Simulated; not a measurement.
# LaTl on several prototypes: ranking of structure types by relaxed energy, by script

The task is a ranking of structure types by relaxed energy, for LaTl on several prototypes.

Program: an electronic-structure code, driven from Python. Level of theory: DFT r2SCAN, plane waves, PAW. These are calculated values, not measurements.

## 1. The structure

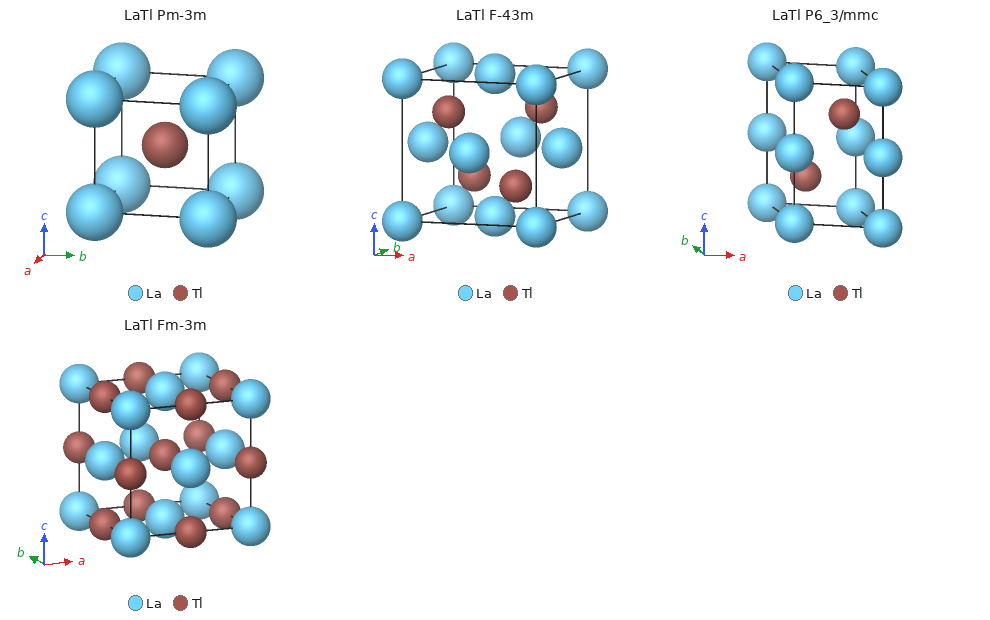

The starting structures, one conventional cell each, each at its own scale.

No structure file is read: the coordinates are typed or built in the script.

## 2. The code

prototypes_latl.py reads:

```python
"""Structural preference of LaTl among simple prototypes."""

import warnings

import dft
import numpy as np
import spglib


def cscl(first, second, a):
    return (
        dft.Lattice.cubic(a)
        .space_group(221)
        .atom(first, (0, 0, 0))
        .atom(second, (0.5, 0.5, 0.5))
    )


def zincblende(A, B, a):
    return (
        dft.Lattice.fcc(a)
        .space_group(216)
        .atom(A, (0, 0, 0))
        .atom(B, (0.25, 0.25, 0.25))
        .primitive()
    )


def nias(first, second, a):
    return (
        dft.Lattice.from_parameters(a, a, 1.6 * a, alpha=90, beta=90, gamma=120)
        .space_group(194)
        .atom(first, (0, 0, 0))
        .atom(second, (1 / 3, 2 / 3, 0.25))
    )


def rocksalt(a_site, b_site, a):
    return dft.Crystal.rocksalt(a_site, b_site, a=a)


def compute(name, crystal):
    calc = (
        crystal.calculation()
        .functional(dft.Functional.R2SCAN)
        .basis(650)
        .scf(tolerance=1e-08)
        .kpoints(spacing=0.27)
        .occupations("gaussian", width=0.1)
        .stress()
        .band_table()
    )
    calc = calc.relax(force_tolerance=0.03, max_steps=40, cell=True)
    return calc.run()


def space_group(outcome):
    sites = outcome.report["lattice"]["sites"]
    kinds = sorted({site["symbol"] for site in sites})
    cell = (outcome.lattice.cell_ang, [site["position_frac"] for site in sites], [kinds.index(site["symbol"]) for site in sites])
    return spglib.get_spacegroup(cell, symprec=0.01)


def volume_per_atom(outcome):
    return abs(np.linalg.det(outcome.lattice.cell_ang)) / len(outcome.lattice.sites)

# a is a first guess in angstrom
warnings.simplefilter("ignore", dft.DeckWarning)

phases = {}
phases["CsCl"] = cscl("La", "Tl", 3.94)
phases["zincblende"] = zincblende("La", "Tl", 6.84)
phases["NiAs"] = nias("La", "Tl", 4.53)
phases["rocksalt"] = rocksalt("La", "Tl", 6.4)

done = {}
for name, crystal in phases.items():
    try:
        done[name] = compute(name, crystal)
    except dft.NonConvergedError as error:
        print(name, "did not converge:", str(error)[:120])

energy = {name: o.report["energy_sigma0_ev"] / len(o.lattice.sites) for name, o in done.items()}
lowest = min(energy.values())
rows = [(name, len(o.lattice.sites), 1000 * (energy[name] - lowest), space_group(o), volume_per_atom(o)) for name, o in done.items()]
rows.sort(key=lambda row: row[2])
print("     phase       atoms  dE (meV/atom)  space group  V (A^3/atom)")
for row in rows:
    print(f"{str(row[0]):>10}  {row[1]:10d}  {row[2]:13.1f}  {str(row[3]):>11}  {row[4]:12.3f}")
print("order:", " < ".join(row[0] for row in rows))
```

## 3. The input behind the calls

The engine receives this input (first run):

```yaml
crystal:
  lattice:
    bravais: cubic
    a: 3.94
  space_group: 221
  atoms:
    - { symbol: La, position: [0.0, 0.0, 0.0] }
    - { symbol: Tl, position: [0.5, 0.5, 0.5] }
basis:
  ecutwfc: 650.0
kpoints:
  mp_grid:
    kspacing: 0.27
hamiltonian:
  xc: r2scan
scf:
  convergence:
    dr2_threshold: 1.0e-08
  occupations:
    method: gaussian
    width: 0.1
relax:
  f_tol: 0.03
  max_steps: 40
  cell: {}
output:
  stress: true
  eigenvalues: true
```

## 4. Running it

On the command line:

```
$ python prototypes_latl.py
```

Standard output:

```text
     phase       atoms  dE (meV/atom)  space group  V (A^3/atom)
      CsCl           2            0.0  Pm-3m (221)        31.500
      NiAs           4          235.7  P6_3/mmc (194)        35.108
  rocksalt           2          282.0  Fm-3m (225)        36.013
zincblende           2          904.2  F-43m (216)        46.992
order: CsCl < NiAs < rocksalt < zincblende
```

It took 5.3 min on 1 thread of Arm Neoverse V2, shared host; peak memory 1.1 GiB.

Lines on the test bed's own set-up are left out of the output.

## 5. What each run gave

From the records of these 4 runs:

```
run          system  space group at the end  energy from run 1 (meV/atom)  final volume (Å³/atom)  pressure (GPa)  SCF cycles in all  CPU time (s)
  1  LaTl (2 atoms)                   Pm-3m                          0.00                   31.50           -0.02                 23            22
  2  LaTl (2 atoms)                   F-43m                        904.20                   46.99            0.00                 32            41
  3  LaTl (4 atoms)                P6_3/mmc                        235.68                   35.11            0.00                 98           230
  4  LaTl (2 atoms)                   Fm-3m                        281.96                   36.01            0.03                 33            26
```

Energies are extrapolated to zero smearing width, as in the script. 

## 6. The relaxation of run 1, step by step

Relaxation path:

| step | energy from step 1 (eV/cell) | largest force component (eV/Å) | pressure (GPa) | volume (Å³) |
| --- | --- | --- | --- | --- |
| 1 | 0.0000 | 0.0000 | 1.55 | 61.16 |
| 2 | -0.0077 | 0.0000 | -0.41 | 63.51 |
| 3 | -0.0084 | 0.0000 | -0.02 | 63.00 |
| 4 | -0.0085 | 0.0000 | -0.02 | 63.00 |

Step 1 is the start. Step 4 repeats the geometry before it on a plane-wave basis chosen anew for that cell, so its energy need not be comparable with the rows above.

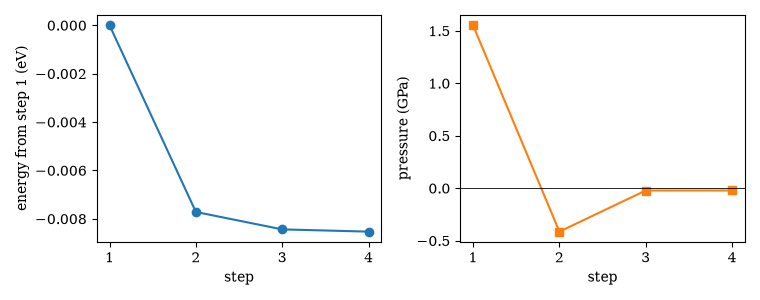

Energy and pressure along the relaxation.

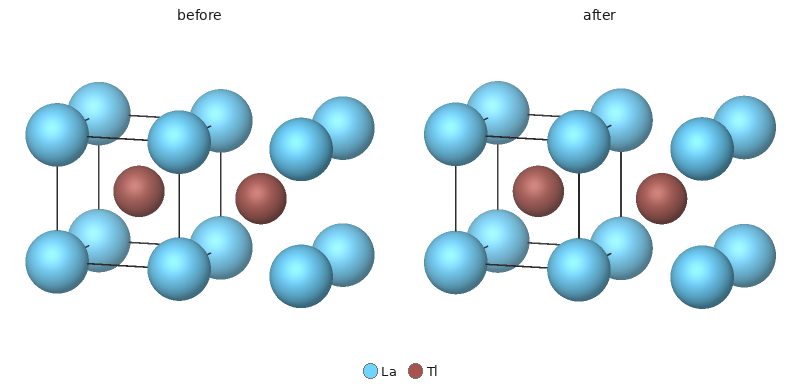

The structure before (left) and after (right) the relaxation, drawn at the same scale. The change is too small to see at this scale.

|  | before | after | change |
| --- | --- | --- | --- |
| a (Å) | 3.940 | 3.979 | +1.0 % |
| b (Å) | 3.940 | 3.979 | +1.0 % |
| c (Å) | 3.940 | 3.979 | +1.0 % |
| volume (Å³/atom) | 30.58 | 31.50 | +3.0 % |
| shortest distance (Å) | 3.412 | 3.446 | +1.0 % |
| space group (0.01 Å) | Pm-3m | Pm-3m | same |

The run keeps the 48 symmetry operations of the start, so it could not have lowered the symmetry.

## 7. Path of the relaxation of run 3

Relaxation path:

| step | E - E(step 1) (eV/cell) | largest force component (eV/Å) | pressure (GPa) | volume (Å³) |
| --- | --- | --- | --- | --- |
| 1 | 0.0000 | 0.0000 | 5.77 | 128.81 |
| 2 | -0.2593 | 0.0000 | -0.58 | 146.96 |
| 3 | -0.2836 | 0.0000 | -0.15 | 145.24 |
| 4 | -0.3653 | 0.0000 | 0.36 | 142.99 |
| 5 | -0.5066 | 0.0000 | 0.80 | 141.83 |
| 6 | -0.6589 | 0.0000 | 0.85 | 141.20 |
| 7 | -0.7622 | 0.0000 | 0.31 | 141.80 |
| 8 | -0.8185 | 0.0000 | 0.28 | 140.36 |
| 9 | -0.7637 | 0.0000 | -2.22 | 148.98 |
| 10 | -0.8254 | 0.0000 | 0.21 | 139.69 |
| 11 | -0.8258 | 0.0000 | 0.00 | 140.43 |
| 12 | -0.8276 | 0.0000 | 0.00 | 140.43 |

Step 1 is the start. Step 12 repeats the geometry before it on a plane-wave basis chosen anew for that cell, so its energy need not be comparable with the rows above. Step 9 was tried and not accepted.

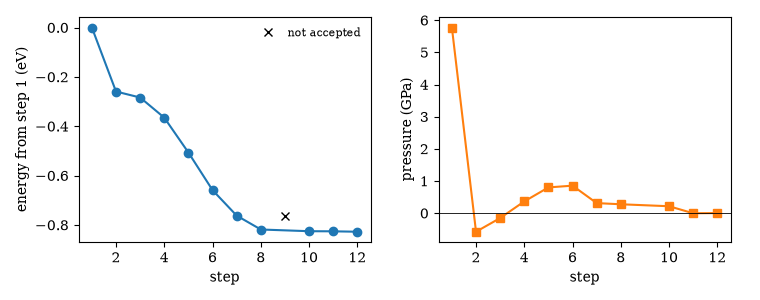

Energy and pressure along the relaxation.

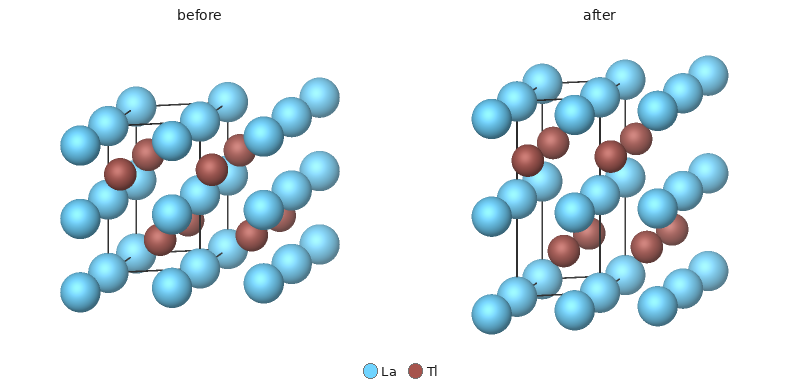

Before and after, at one scale.

|  | before | after | change |
| --- | --- | --- | --- |
| a (Å) | 4.530 | 4.100 | -9.5 % |
| b (Å) | 4.530 | 4.100 | -9.5 % |
| c (Å) | 7.248 | 9.646 | +33.1 % |
| volume (Å³/atom) | 32.20 | 35.11 | +9.0 % |
| shortest distance (Å) | 3.182 | 3.379 | +6.2 % |
| space group (0.01 Å) | P6_3/mmc | P6_3/mmc | same |

The run keeps the 24 symmetry operations of the start, so it could not have lowered the symmetry.

## 8. What came out

| quantity | value |
| --- | --- |
| runs compared | 4 |
| lowest | run 1 (Pm-3m) |
| next above it by | 235.7 meV/atom |

What this shows: By space group at the end of each run: Pm-3m (+0 meV an atom, 31.5 Å³), P6_3/mmc (+236 meV an atom, 35.1 Å³), Fm-3m (+282 meV an atom, 36.0 Å³) and F-43m (+904 meV an atom, 47.0 Å³). In run 1, over 2 moves the cell grew by 3.0 % in volume, and the space group stayed Pm-3m. In run 3, over 9 moves the cell grew by 9.0 % in volume, and the space group stayed P6_3/mmc. What to keep in mind:
- The program warned that this SCF threshold is loose for forces or stresses.
- Spin-orbit coupling, which matters for elements this heavy, is left out.
- The cells are built on prototypes, so they need not be phases found in nature. Rows bear the name of their start, and a relaxation keeps or raises the symmetry. Differences under about 40 meV an atom lie within the error of mesh and functional.
